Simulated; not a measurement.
A series of calculations on HN₂F

### Relaxation

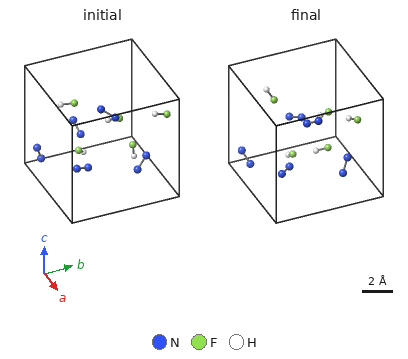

The structure of an amorphous cell of composition HN2F before (left) and after (right) a relaxation, at one scale.

Style: ball-and-stick. Shown: the cell of the calculation, from a free direction.

The cell holds 5 N2 + 5 HF. The run prepares the start of a later molecular dynamics calculation, from a guessed geometry.

Theory: DFT PBE-D3(BJ), scalar-relativistic, plane waves, PAW.

Input
```yaml
accuracy: low
crystal:
  lattice:
    - [7.968627, 0.0, 0.0]
    - [0.0, 7.968627, 0.0]
    - [0.0, 0.0, 7.968627]
  atoms:
    - { symbol: "N", position: [0.7341994, 0.8083591, 0.3111797] }
    - { symbol: "N", position: [0.7546266, 0.7187621, 0.2031827] }
    - { symbol: "N", position: [0.2992078, 0.3906186, 0.3743668] }
    - { symbol: "N", position: [0.1802957, 0.3737251, 0.449751] }
    - { symbol: "N", position: [0.5877874, 0.3319648, 0.2261237] }
    - { symbol: "N", position: [0.6336128, 0.2075183, 0.2763368] }
    - { symbol: "N", position: [0.7251293, 0.3918261, 0.8929163] }
    - { symbol: "N", position: [0.825907, 0.4799085, 0.8460804] }
    - { symbol: "N", position: [0.1368555, 0.0562895, 0.2268957] }
    - { symbol: "N", position: [0.1186213, 0.1024932, 0.0940763] }
    - { symbol: F, position: [0.3801438, 0.2959919, 0.7697438] }
    - { symbol: H, position: [0.3470224, 0.1837, 0.7644148] }
    - { symbol: F, position: [0.8783743, 0.9381431, 0.7880225] }
    - { symbol: H, position: [0.8784385, 0.8260316, 0.8221677] }
    - { symbol: F, position: [0.4897933, 0.6678257, 0.5800999] }
    - { symbol: H, position: [0.4102044, 0.5955258, 0.5334822] }
    - { symbol: F, position: [0.4470989, 0.8103834, 0.2432773] }
    - { symbol: H, position: [0.4506832, 0.8194999, 0.1264914] }
    - { symbol: F, position: [0.1309746, 0.4451457, 0.0904435] }
    - { symbol: H, position: [0.0736781, 0.5169507, 0.0176695] }
basis:
  ecutwfc: 420.0
kpoints:
  mp_grid: { grid: [1, 1, 1] }
hamiltonian:
  xc: pbe
  dispersion: d3bj
scf:
  occupations: { method: fermi_dirac, width: 0.02 }
  lower_state_search: "off"
relax:
  f_tol: 0.3
  max_steps: 15
  adjacent_minimum: "off"
```

Launched with:
```bash
dft run input.yaml --threads 1 --pin off --max-ram 3072MiB --backend cpu --events-out ev --progress --plain --runs-dir out
```

Q: Summarise the run.

A: Over 14 geometry steps the energy falls by 89.7 meV per atom. The largest force component goes from 3.3 to 0.17 eV/Å. H18 moves most: 1.67 Å roughly along [−1 −1 0]. Largest moves by element: H 1.67 Å, N 1.63 Å, F 1.05 Å. The cell stays as it was. Some distances before and after: N1–N2 1.130 → 1.103 Å, F13–H14 0.934 → 0.947 Å, F11–H12 0.934 → 0.942 Å. The run took 21 s on 1 thread of Intel(R) Xeon(R) 6975P-C (Granite Rapids) (shared host), peak memory 0.48 GiB.

Limits of the set-up: the program's low-accuracy preset was used; the periodic images lie only 8.0 Å apart, so the values are limited by the cell's size.

### Dynamics

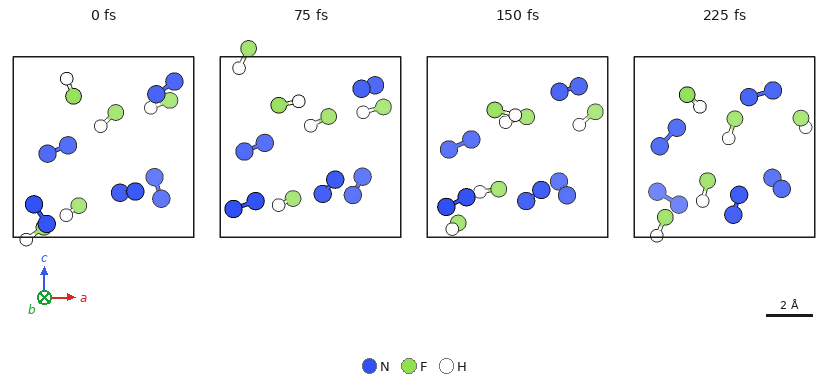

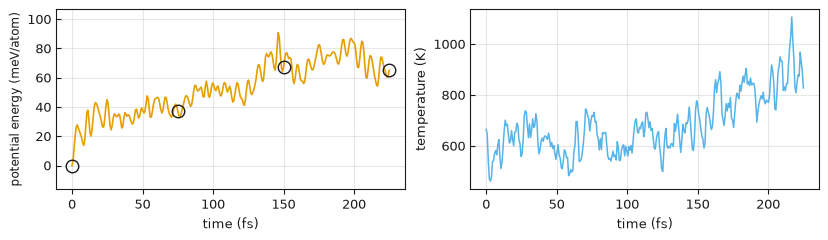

Molecular dynamics of a periodic cell with 5 N2 + 5 HF at 0.788 g/cm³, 225 fs long. Frames and the history of the run. A ball-and-stick model of the simulation cell, seen along the b axis. Atoms that leave the cell re-enter on the other side.

Theory: DFT PBE-D3(BJ), scalar-relativistic, plane waves, PAW. Set-up: plane-wave cutoff 420 eV; k-point mesh 1 × 1 × 1; Fermi-Dirac smearing 0.02 eV; low-accuracy preset; Langevin thermostat (NVT); set temperature 700 K; time step 0.75 fs; friction 0.02 per fs.

**Describe the run.**

Root-mean-square distances from the starting positions over the second half, with the common drift of all atoms taken out: H 1.14 Å, N 0.91 Å, F 0.80 Å. The molecules turn and drift from their places. The mean temperature in the second half is 754 K (standard deviation 113 K). The potential energy in the second half lies on average 67.8 meV per atom above the first frame.

Limits of the set-up: the program's low-accuracy preset was used; the periodic images lie only 8.0 Å apart, so the values are limited by the cell's size.

### Dynamics

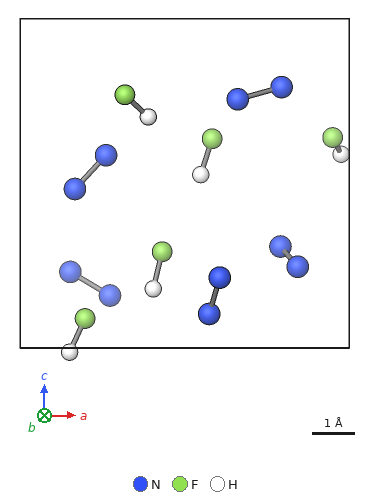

Starting frame of a dynamics run of a periodic cell with 5 N2 + 5 HF at 0.788 g/cm³. It starts from the last geometry of an earlier run, with fresh velocities. A ball-and-stick model of the simulation cell, seen along the b axis.

Level of theory: DFT PBE-D3(BJ), scalar-relativistic, plane waves, PAW.

The input:
```yaml
accuracy: low
crystal:
  lattice:
    - [7.968627, 0.0, 0.0]
    - [0.0, 7.968627, 0.0]
    - [0.0, 0.0, 7.968627]
  atoms:
    - { symbol: "N", position: [0.78670742, 0.69556418, 0.30415616] }
    - { symbol: "N", position: [0.83921829, 0.585108, 0.24271309] }
    - { symbol: "N", position: [0.25688993, 0.58158194, 0.58151337] }
    - { symbol: "N", position: [0.1622777, 0.56947978, 0.47898327] }
    - { symbol: "N", position: [0.57024107, 0.34530545, 0.09927083] }
    - { symbol: "N", position: [0.60237857, 0.26517517, 0.20970157] }
    - { symbol: "N", position: [0.65705214, 0.4147565, 0.75153208] }
    - { symbol: "N", position: [0.79025639, 0.45671021, 0.78846449] }
    - { symbol: "N", position: [0.14854975, -0.01188722, 0.22697749] }
    - { symbol: "N", position: [0.2688157, -0.02917289, 0.1553384] }
    - { symbol: F, position: [0.31407974, 0.26174169, 0.76517709] }
    - { symbol: H, position: [0.38517875, 0.31232648, 0.69804152] }
    - { symbol: F, position: [0.94527914, 0.79949044, 0.63536953] }
    - { symbol: H, position: [0.97105, 0.9040187, 0.5845394] }
    - { symbol: F, position: [0.57918019, 0.70579869, 0.63154752] }
    - { symbol: H, position: [0.54451973, 0.72285761, 0.52260238] }
    - { symbol: F, position: [0.42730554, 0.64301057, 0.28837509] }
    - { symbol: H, position: [0.40019589, 0.60994122, 0.17556942] }
    - { symbol: F, position: [0.19304443, 0.59655831, 0.08543029] }
    - { symbol: H, position: [0.14613786, 0.56662784, -0.01689875] }
basis:
  ecutwfc: 420.0
kpoints:
  mp_grid: { grid: [1, 1, 1] }
hamiltonian:
  xc: pbe
  dispersion: d3bj
scf:
  occupations: { method: fermi_dirac, width: 0.02 }
  lower_state_search: "off"
md:
  timestep: 0.5
  n_steps: 400
  ensemble: nve
  temperature: 700.0
  initial_velocities: maxwell_boltzmann
  seed: 865369
```

Run as
```bash
dft run input.yaml --threads 1 --pin off --max-ram 3072MiB --backend cpu --events-out ev --progress --plain --runs-dir out
```

**Predict how the run goes.**

Over the second half the temperature averages 739 K (spread ±60 K). The potential energy still changes at the end, so equilibrium isn't shown. The potential energy in the second half lies on average 4.9 meV per atom below the first frame. Root-mean-square distances from the starting positions over the second half, with the common drift of all atoms taken out: H 1.59 Å, F 1.32 Å, N 1.27 Å. The molecules turn and drift from their places. The total energy stays between −0.28 and 0.015 meV per atom of its start. A straight-line fit has a slope that amounts to +0.0023 meV per atom over 200 fs (under 0.1 % of the mean kinetic energy), and the ripple about it is 0.8 % of the kinetic energy's fluctuation. With a drift under 2 % and a ripple under 7 %, the integration is accurate.

Along the run (each row but the first and the last is the mean over the interval that it begins):

```csv
time (fs),potential energy (meV/atom),T (K)
0.0,0.0,700
25.0,4.8,660
50.0,9.0,626
75.0,-4.3,734
100.0,-9.3,774
125.0,-11.3,791
150.0,-4.0,732
175.0,4.6,662
200.0,7.5,638
```

The paths of the atoms:

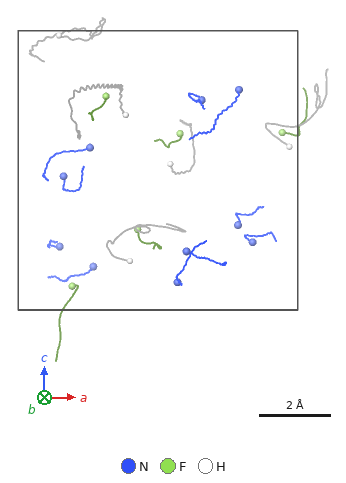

Limits of the set-up: the program's low-accuracy preset was used; the periodic images lie only 8.0 Å apart, so the values are limited by the cell's size.

Cost: 7.1 min on 1 thread of Intel(R) Xeon(R) 6975P-C (Granite Rapids), on a shared host, peak memory 0.52 GiB.
